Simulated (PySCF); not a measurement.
# Run report: Ru2S, single-point calculation

- system: Ru2S
- method: UHF/sto-3g, mp2 (PySCF 2.14.0)

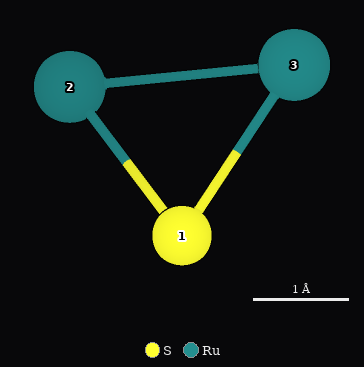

*The input geometry (ball-and-stick view, seen at a tilt; atoms are numbered from 1 in the order of the input). Sticks mark near contacts.*

Bond lengths as drawn: Ru–Ru 2.43 Å and Ru–S 2.20 Å.

### Input
```python
from pyscf import gto, scf, mp

mol = gto.M(
    atom='S 0 0 -1.5828; Ru 1.2169 0 0.2479; Ru -1.2169 0 0.2479',
    basis='sto-3g',
    charge=0,
    spin=0,
    verbose=3,
)
mf = scf.UHF(mol)
mf = mf.newton()
mf.kernel()
mp.MP2(mf, frozen=33).kernel()
mf.dip_moment()
print('orbital energies (hartree):', [e[max(0, n-3):n+3].round(4) for e, n in zip(mf.mo_energy, mol.nelec)])
```

Machine: 1 CPU thread, shared host.

Run as:
```bash
OMP_NUM_THREADS=1 python input.py
```

### Log
```
WARN: HOMO -0.0838363954295397 >= LUMO -0.0829850511338084

converged SCF energy = -9188.55143623728  <S^2> = 4.193801  2S+1 = 4.216065
E(UMP2) = -9188.68705849864  E_corr = -0.135622261359393
E(SCS-UMP2) = -9188.68260988632  E_corr = -0.131173649039795
Dipole moment(X, Y, Z, Debye): -0.00022,  0.00000,  1.75355
orbital energies (hartree): [array([-0.2453, -0.2374, -0.1694,  0.1427,  0.1874,  0.1937]), array([-0.2453, -0.2374, -0.1694,  0.1427,  0.1874,  0.1937])]
```

### Summary

| quantity | value |
| --- | --- |
| outcome | converged |
| SCF energy | −9188.551436 hartree |
| ⟨S²⟩ | 4.194 |
| dipole moment | 1.75 D |
| wall time | 7.8 s |

⟨S²⟩ is 4.19 against 0.00 for a pure state: the solution is spin-contaminated. The run takes a singlet; with an open-shell metal another spin state may lie lower.

Hardware used: one thread of Arm Neoverse V1. The machine was shared with other jobs.
